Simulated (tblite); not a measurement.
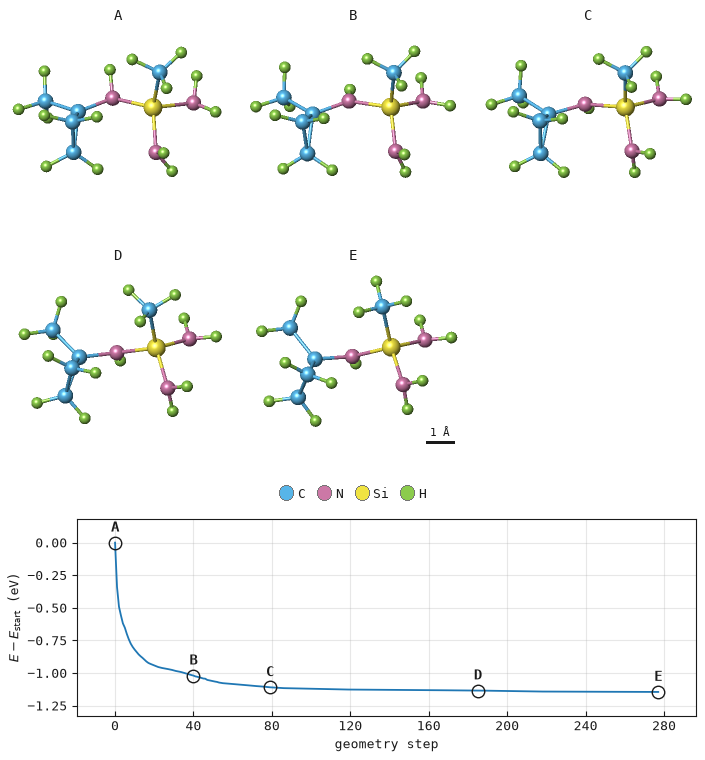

Frames of a relaxation of C₅H₁₅N₃Si, marked on the history of the run. The picture is a ball-and-stick view, seen at a tilt.

Computed with GFN2-xTB geometry optimisation, gas phase in tblite 0.8.0. 

### What happens along the run?

The energy falls by 1.144 eV in 277 geometry steps. An H atom moves most after the best rigid fit: 2.09 Å. Largest moves by element: H 2.09 Å, C 0.70 Å, N 0.68 Å, Si 0.15 Å. Some distances before and after: N–Si 1.808 → 1.741 Å, C–H 1.135 → 1.080 Å, H–N 1.050 → 1.007 Å, N–Si 1.774 → 1.736 Å. Among the angles between lasting bonds that change: Si–N–H 103.7° → 116.7°, C–Si–N 105.2° → 116.0°, C–C–C 108.9° → 118.2°. Among other motions, torsion angles change about C–Si by about 75°, N–Si by about 40°. From step 0 to 40: an H atom moves most (0.89 Å), energy −1.019 eV. From step 40 to 79: an H atom moves most (0.72 Å), energy −0.090 eV. From step 79 to 185: an H atom moves most (0.78 Å), energy −0.025 eV. From step 185 to 277: an H atom moves most (0.80 Å), energy −0.011 eV.

```json
{"step": "0", "E − E(0), eV": "0.0000"}
{"step": "1", "E − E(0), eV": "-0.3392"}
{"step": "2", "E − E(0), eV": "-0.4911"}
{"step": "3", "E − E(0), eV": "-0.5582"}
{"step": "4", "E − E(0), eV": "-0.6190"}
{"step": "5", "E − E(0), eV": "-0.6522"}
{"step": "6", "E − E(0), eV": "-0.6997"}
{"step": "7", "E − E(0), eV": "-0.7406"}
{"step": "8", "E − E(0), eV": "-0.7743"}
{"step": "9", "E − E(0), eV": "-0.7995"}
{"step": "10", "E − E(0), eV": "-0.8200"}
{"step": "24", "E − E(0), eV": "-0.9609"}
{"step": "38", "E − E(0), eV": "-1.0105"}
{"step": "52", "E − E(0), eV": "-1.0677"}
{"step": "66", "E − E(0), eV": "-1.0913"}
{"step": "80", "E − E(0), eV": "-1.1098"}
{"step": "94", "E − E(0), eV": "-1.1178"}
{"step": "108", "E − E(0), eV": "-1.1230"}
{"step": "122", "E − E(0), eV": "-1.1266"}
{"step": "136", "E − E(0), eV": "-1.1287"}
{"step": "151", "E − E(0), eV": "-1.1300"}
{"step": "165", "E − E(0), eV": "-1.1315"}
{"step": "179", "E − E(0), eV": "-1.1326"}
{"step": "193", "E − E(0), eV": "-1.1360"}
{"step": "207", "E − E(0), eV": "-1.1397"}
{"step": "221", "E − E(0), eV": "-1.1417"}
{"step": "235", "E − E(0), eV": "-1.1427"}
{"step": "249", "E − E(0), eV": "-1.1432"}
{"step": "263", "E − E(0), eV": "-1.1439"}
{"step": "277", "E − E(0), eV": "-1.1445"}
```

Time and hardware: the GFN2-xTB geometry optimisation behind this (24 atoms in its input) took 4.6 s of wall time on one thread of Arm Neoverse N1, with a peak memory of 0.18 GiB. The host was shared with other jobs, which can slow a run.
